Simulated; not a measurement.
# From PBEsol to G0W0: CF/CF (chair bilayer), part 2 of 2

Aim: the quasiparticle gap of CF/CF (chair bilayer), starting from PBEsol.

PBEsol, then G0W0 on it, plane waves, PAW. Known limits of the many-body steps: not at the basis limit; coarse mesh for a sheet.

So far: Set-up; Relaxing the structure.

### 3. Bands along the symmetry lines

Levels along a band path, at the cheap level, show where the edges lie and whether the meshes to come will hold them.

This step: DFT, PBEsol, plane waves, PAW; PAW set soft_1.

The cell differs from the one that the last finished run ended in (c 45.600 → 41.400 Å).

input.yaml reads:

```yaml
crystal:
  lattice:
    - [2.5775026077, 0.0, 0.0]
    - [-1.2887513039, 2.2321827366, 0.0]
    - [0.0, 0.0, 41.4]
  atoms:
    - { symbol: C, position: [0.3333333333, 0.6666666667, 0.4351202145] }
    - { symbol: C, position: [0.6666666667, 0.3333333333, 0.4232060469] }
    - { symbol: F, position: [0.3333333333, 0.6666666667, 0.4680480167] }
    - { symbol: F, position: [0.6666666667, 0.3333333333, 0.3902709276] }
    - { symbol: C, position: [0.0, 0.0, 0.5767939235] }
    - { symbol: C, position: [0.6666666667, 0.3333333333, 0.5648797489] }
    - { symbol: F, position: [0.0, 0.0, 0.6097290724] }
    - { symbol: F, position: [0.6666666667, 0.3333333333, 0.5319521638] }
  periodic: [true, true, false]
kpoints:
  mp_grid: { grid: [9, 9, 1] }
  band_path:
    path:
      - [0, 0, 0]
      - [0.5, 0, 0]
      - [0.3333333333333, 0.3333333333333, 0]
      - [0, 0, 0]
    npoints: 10
hamiltonian:
  xc: pbesol
  pseudopotentials: { kind: paw, paw: { folder: soft_1 }, xc_functional: pbe }
scf:
  occupations: { method: fermi_dirac, width: 0.02 }
  n_extra_bands: 6
output:
  eigenvalues: true
  forces: true
  stress: true
  write_density: true
  write_potential: true
  elf: true
  volumetric_format: npy
```

Started as:

```
> dft run input.yaml --threads 4 --pin off --max-ram 17510MiB --backend cpu --events-out ev --progress --plain --runs-dir out
```

Numbers of over 12 decimals in the logs are rounded to 6 here.

The program printed:

```text
[...]
Crystal: 8 atoms, lattice volume = 238.193 Å³
Basis set: ecut = 420 eV, 4765 PW (Γ), exchange–correlation on 36×36×576 points (8 copies of the dense FFT grid, shifted against one another)
Bands: 28, of which v1, the nominal top of the filled ones, is band 22 counted from 1 (21 counted from 0)
Symmetry: 6 space group operations
[...]
k-points: 12 of 81 (time reversal used)
[...]
SCF iter   1: F=—  HF=-4186.014854 eV  |F-HF|=—  |Δ(HF+E_count)|=         —  Δρ=6.62e-2  dr2=4.53e0  ethr=3.10e-3  ⟨swp⟩=11.9  Hψ=2482  notcnv=0
[...]
SCF iter   9: F=-4184.552911 eV  HF=-4184.552911 eV  |F-HF|=1.19e-8  |Δ(HF+E_count)|=   3.69e-8  Δρ=3.34e-6  dr2=1.89e-8  ethr=2.27e-10  ⟨swp⟩=26.8  Hψ=3918  notcnv=0
SCF 1 converged in 9 iterations: F = -4184.552911 eV  dr2 = 1.89e-8
[...]
NSCF: frozen V_eff on 31 k-points
[...]
SCF converged after 9 iterations
Free energy (F): -4184.552911 eV
[...]
Internal energy: -4184.552911 eV  (E = F + TS)
E sigma→0 (E₀):  -4184.552911 eV
Fermi energy:    -6.080548 eV
[...]
--- Forces (eV/Å), atoms counted from 1 ---
  atom   1  C     -0.00000000    -0.00000000    -0.00945281
  atom   2  C      0.00000000     0.00000000    -0.01068524
  atom   3  F      0.00000000     0.00000000    -0.00383768
  atom   4  F     -0.00000000    -0.00000000    -0.01148486
  atom   5  C      0.00000000     0.00000000     0.01059542
  atom   6  C     -0.00000000    -0.00000000     0.00967471
  atom   7  F      0.00000000    -0.00000000     0.01140578
  atom   8  F      0.00000000     0.00000000     0.00380787
  max |Σ_I F_I| component: 2.32e-5 eV/Å
--- 2D stress c σ (N/m, compression-positive) ---
        1.091157      -0.000000       0.000000
       -0.000000       1.091157       0.000000
        0.000000       0.000000       0.000000
  P = ½ c Tr σ = 1.0912 N/m
--- Band table (eV; the first three rows and the last of 12) ---
  k-point 0: bands = [... 18 lower, -7.5772, -7.5772, -7.5695, -7.5695, -4.6158, -4.3304, -0.1573, -0.1476, ... 2 higher]
  k-point 1: bands = [... 18 lower, -8.3585, -8.3509, -7.8683, -7.8575, -3.9999, -3.7224, -0.0805 (-0.0807°), -0.0510 (-0.0514°), ... 2 higher]
  k-point 2: bands = [... 18 lower, -9.7981, -9.7661, -8.4017, -8.3840, -3.0751, -2.8991, 0.1567 (0.1567°), 0.2926 (0.2926°), ... 2 higher]
  k-point 11: bands = [... 18 lower, -11.3861, -11.3441, -10.7233, -10.7220, 1.3838, 1.4110, 1.4153, 1.4447, ... 2 higher]
  ° read free of the cell's end (the report's vacuum.weakly_bound_levels)
```

It took 4.6 s on 4 threads of Arm Neoverse V2, shared host; peak memory 0.54 GiB; 17 s of CPU time.

Numbers from this step:

- filled bands: 22
- gap: 2.954 eV
- valence top at: Γ
- conduction bottom at: Γ
- least direct gap: 2.954 eV
- cell height: 41.4 Å
- thickness between outer atoms: 9.086 Å
- ionisation potential (top face): 7.569 eV
- electron affinity (top face): 4.615 eV

The gap is direct, at Γ.

The electronic bands at the labelled points (eV, zero at the top of the highest nominally filled band):

| point | band 19 | band 20 | band 21 | band 22 | band 23 | band 24 | band 25 | band 26 |
| --- | --- | --- | --- | --- | --- | --- | --- | --- |
| Γ | -0.01 | -0.01 | 0.00 | 0.00 | 2.95 | 3.24 | 7.41 | 7.42 |
| M | -3.73 | -3.70 | -1.51 | -1.48 | 5.33 | 5.35 | 8.82 | 8.88 |
| K | -3.82 | -3.77 | -3.15 | -3.15 | 8.95 | 8.98 | 8.98 | 9.01 |
| Γ | -0.01 | -0.01 | 0.00 | 0.00 | 2.95 | 3.24 | 7.41 | 7.42 |

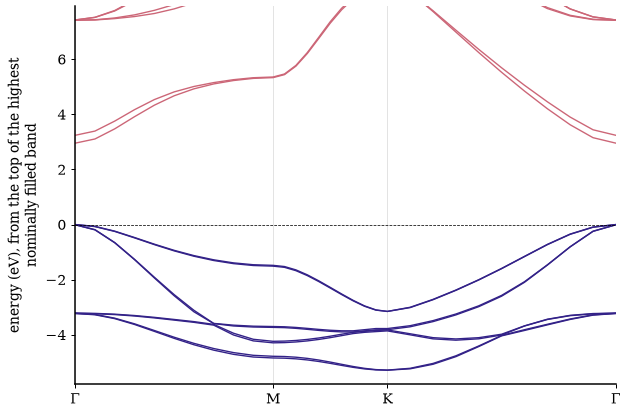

Electronic bands along the path; lines of filled and empty bands in two colours.

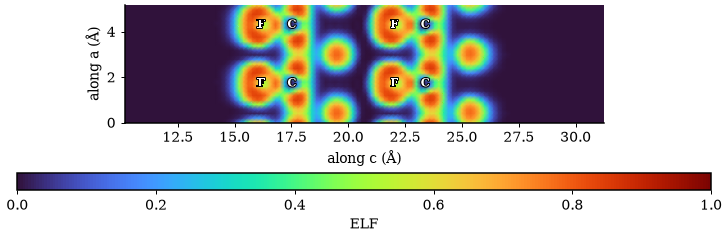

ELF in the ca plane at fractional y = 0.333, with atoms of C and F within 0.2 Å of it. It is the smooth field of the valence electrons, not physical close to the nuclei. The far vacuum is left out of the map.

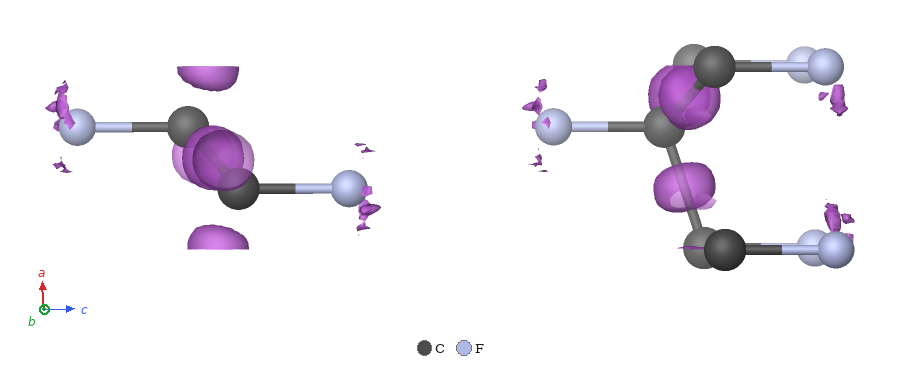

Surface of ELF = 0.85.

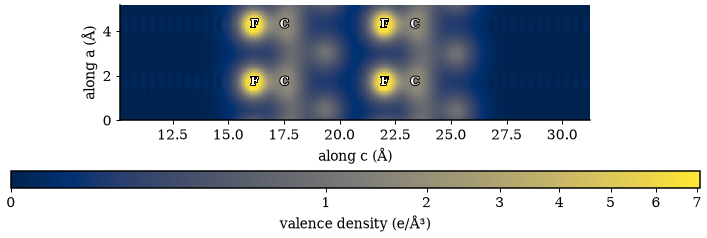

Valence density in the ca plane at fractional y = 0.333, with atoms of C and F within 0.2 Å of it. It is the smooth field of the valence electrons, not physical close to the nuclei. The colour scale is stretched toward low values. The far vacuum is left out of the map.

### 4. G0W0 on the 6×6×1 mesh

G0W0 replaces the xc potential by the self-energy, built once from these orbitals. Only a window of levels is corrected, while the sums run over the empty bands that the input names. This step takes PAW set soft_1 files.

This step: G0W0 on PBEsol, plane waves, PAW; PAW set soft_1.

input.yaml, the sections that differ from step 3:

```yaml
kpoints:
  mp_grid: { grid: [6, 6, 1] }
scf:
  occupations: { method: fixed }
  convergence: { dr2_threshold: 1.0e-10 }
gw:
  n_empty_bands: 220
  ecut_chi: 55.0
  qp_bands: [v2, c2]
  qp_kpoints: band_edges
  screening: { model: contour_deformation }
# crystal, hamiltonian: as in step 3
# output: removed
```

The program printed:

```text
[...]
Crystal: 8 atoms, lattice volume = 238.193 Å³
Basis set: ecut = 420 eV, 4765 PW (Γ)
Bands: 30, of which v1, the nominal top of the filled ones, is band 22 counted from 1 (21 counted from 0)
Symmetry: 6 space group operations
[...]
k-points: 7 of 36 (time reversal used)
[...]
SCF iter   1: F=—  HF=-4186.006188 eV  |F-HF|=—  |Δ(HF+E_count)|=         —  Δρ=6.63e-2  dr2=4.54e0  ethr=3.10e-3  ⟨swp⟩=6.3  Hψ=1149  notcnv=0  defer=40
[...]
SCF iter  11: F=-4184.542923 eV  HF=-4184.542923 eV  |F-HF|=1.18e-11  |Δ(HF+E_count)|=  4.64e-11  Δρ=2.16e-7  dr2=7.30e-11  ethr=1.00e-12  ⟨swp⟩=20.0  Hψ=1378  notcnv=0
SCF 1 converged in 11 iterations: F = -4184.542923 eV  dr2 = 7.30e-11
[...]
G₀W₀ screening: q 1/7
[... further progress lines ...]
SCF converged after 11 iterations
Free energy (F): -4184.542923 eV
[...]
Internal energy: -4184.542923 eV  (E = F + TS)
E sigma→0 (E₀):  -4184.542923 eV
Fermi energy:    -7.568251 eV
[...]
--- Band table (eV; the first three rows and the last of 7) ---
  k-point 0: bands = [... 18 lower, -7.5759, -7.5759, -7.5683, -7.5683, -4.6154, -4.3300, -0.1938, -0.1849, ... 4 higher]
  k-point 1: bands = [... 18 lower, -9.0618, -9.0463, -8.1340, -8.1200, -3.5091, -3.2691, 0.0119 (0.0119°), 0.0893 (0.0893°), ... 4 higher]
  k-point 2: bands = [... 18 lower, -11.0713, -11.0103, -8.8267, -8.8020, -2.5181, -2.4592, 0.6434, 0.7877, ... 4 higher]
  k-point 6: bands = [... 18 lower, -11.3861, -11.3440, -10.7230, -10.7218, 1.3849, 1.4121, 1.4163, 1.4458, ... 4 higher]
  ° read free of the cell's end (the report's vacuum.weakly_bound_levels)
  °? not known for the slab's own: over its row's bound_up_to_ev there, or no deeper under its free states than its continued_xc_part_ev in size
--- G₀W₀: contour deformation, 6 samples at zero and on the imaginary axis and 2 off it, 36 q-points, 220 empty bands' worth ---
  eigenvalues of the whole cell's RPA ε∞ on this k-mesh (on a slab, of 1 + 4πα/V) = 1.1629, 1.6220, 1.6220; static W/v taken at q = 0 is 0.692204
  gw.qp_kpoints: band_edges: 4 of 7 stored k-points solved, in 1 pass; an edge of the gap read off the rows below is read off those points alone
    valence top: of the k-points left out ik 4 came nearest to being solved in a further pass, in band 22 (counted from 1, as in the quasiparticle table): it holds the edge there only if its correction is more favourable than any solved in that band by at least 1.594 eV; those differ by 0.648 eV
    conduction bottom: of the k-points left out ik 4 came nearest to being solved in a further pass, in band 23 (counted from 1, as in the quasiparticle table): it holds the edge there only if its correction is more favourable than any solved in that band by at least 2.572 eV; those differ by 0.148 eV
    ik  band        ε_KS         Σx   Σc(E_QP)       V_xc       Z   E_QP_lin       E_QP  E_QP is
     0    21     -7.5683   -25.6118     3.3426   -21.0445  0.8321    -8.8061    -8.7930  root
     0    22     -7.5683   -25.6118     3.3426   -21.0445  0.8321    -8.8061    -8.7930  root
     0    23     -4.6154   -11.0779    -3.5868   -16.7523  0.8513    -2.4851    -2.5278  root
     0    24     -4.3300   -11.5534    -3.6249   -17.3762  0.8480    -2.0798    -2.1321  root
     1    21     -8.1340   -26.8738     3.7699   -21.6362  0.8276    -9.6227    -9.6016  root
     1    22     -8.1200   -26.9258     3.7764   -21.6814  0.8276    -9.6091    -9.5881  root
     1    23     -3.5091   -11.4793    -3.7061   -17.4044  0.8464    -1.2350    -1.2900  root
     1    24     -3.2691   -11.7838    -3.7619   -17.8587  0.8436    -0.8897    -0.9561  root
     2    21     -8.8267   -28.5007     4.3503   -22.3758  0.8216   -10.6371   -10.6013  root
     2    22     -8.8020   -28.5760     4.3580   -22.4442  0.8217   -10.6113   -10.5757  root
     2    23     -2.5181   -10.3792    -3.9597   -16.5742  0.8435    -0.2242    -0.2828  root
     2    24     -2.4592   -10.3763    -3.9749   -16.6004  0.8430    -0.1496    -0.2100  root
     3    21     -9.0785   -28.9931     4.5438   -22.5745  0.8196   -10.9952   -10.9533  root
     3    22     -9.0494   -29.0755     4.5514   -22.6514  0.8196   -10.9638   -10.9222  root
     3    23     -2.2367    -8.8776    -4.1039   -15.1060  0.8456    -0.0619    -0.1122  root
     3    24     -2.2142    -8.8934    -4.1051   -15.1234  0.8454    -0.0387    -0.0893  root
```

Elapsed: 43 s, on 4 threads; peak memory 1.7 GiB.

Numbers from this step:

| Item | Value |
| --- | --- |
| bands summed | 242 |
| plane waves in the screening matrix | 249 |
| q-points in the mesh | 36 |
| G0W0 gap on the mesh | 6.265 eV |
| k of the valence top | 0, 0, 0 |
| k of the conduction bottom | 0, 0, 0 |
| starting gap on the mesh | 2.953 eV |
| Z at the valence top | 0.8321 |
| Z at the conduction bottom | 0.8513 |
| least direct G0W0 gap on the computed points | 6.265 eV |

The gap on the mesh goes from 2.95 eV to 6.27 eV, a correction of +3.31 eV. Between the two edge states, bare exchange in place of the xc potential would open the gap by 10.24 eV, and correlation takes back 6.93 eV.

Limits: finite bands, cutoff and mesh; coarse mesh for a sheet. v1 is the top filled band, c1 the lowest empty one. The levels before and after the correction (eV, zero at the valence-band top of each column):

|  | conduction bottom | valence top |
| --- | --- | --- |
| Kohn-Sham | 2.95 | 0.00 |
| G0W0 | 6.27 | 0.00 |

|  | level | occupation | energy (eV) |
| --- | --- | --- | --- |
| Kohn-Sham | Γ v2-v1 | 2 | 0.000 |
| Kohn-Sham | Γ c1 | 0 | 2.953 |
| Kohn-Sham | Γ c2 | 0 | 3.238 |
| G0W0 | Γ v2-v1 | 2 | 0.000 |
| G0W0 | Γ c1 | 0 | 6.265 |
| G0W0 | Γ c2 | 0 | 6.661 |

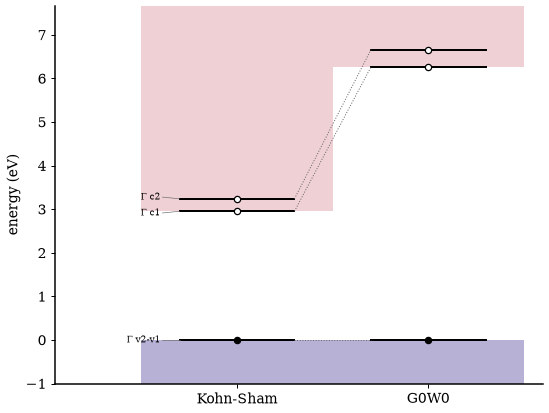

Levels before and after the correction. Shaded: valence and conduction bands. Filled marks are occupied levels, open marks empty ones.

The parts of the quasiparticle energy at the two band edges (eV; QP = start + Σx + Σc − Vxc):

| run | edge | start | Σx | Σc | Vxc | Z | QP |
| --- | --- | --- | --- | --- | --- | --- | --- |
| G0W0 | valence top | -7.57 | -25.61 | 3.34 | -21.04 | 0.83 | -8.79 |
| G0W0 | conduction bottom | -4.62 | -11.08 | -3.59 | -16.75 | 0.85 | -2.53 |

### 5. Outcome

```json
{"PBEsol gap": "2.95 eV, direct", "G0W0 gap on the mesh": "6.27 eV, from k = Γ to k = Γ", "GW settings": "6×6×1 mesh, 220 empty bands, screening to 55 eV, PAW set soft_1 files", "known limits": "not at the basis limit; coarse mesh for a sheet"}
```

**Reading.** G0W0 changes the gap by +3.31 eV, from 2.95 eV to 6.27 eV on the mesh: the valence edge shifts by −1.22 eV and the conduction edge by +2.09 eV on the run's own scale; in a sheet such absolute shifts are far from their band limit. Z is 0.83 and 0.85 at the edges, as usual for well-defined quasiparticles. The GW step took 43 s, about 9.4 times the 4.6 s of the PBEsol step. The run is at finite bands, cutoff and mesh; with a second rung (110 bands and 30 eV gave 6.64 eV, 242 bands and 55 eV 6.27 eV), a line in one over the bands estimates the limit at 5.96 eV on this mesh. The mesh in the plane is coarse for a sheet; gap and any exciton binding can still move on denser ones.

[Paths, hosts, dates, memory and timing lines, banners, echoed tables and standing remarks are left out of the program output.]

[Logs are printed without paths, hosts, clocks, repeated set-up lines and the standing remarks that a program may print on its own settings, such as how far it seeks lower states.]

[Runs of the session that timed out or met a known fault of the program may be left out.]

[Cells called generated may have been cut or substituted from an entry of the Crystallography Open Database or the Materials Project.]

[Hosts, paths, dates, database ids (printed as entryN), source tags and the programs' standing remarks are cut or masked in the printed files.]
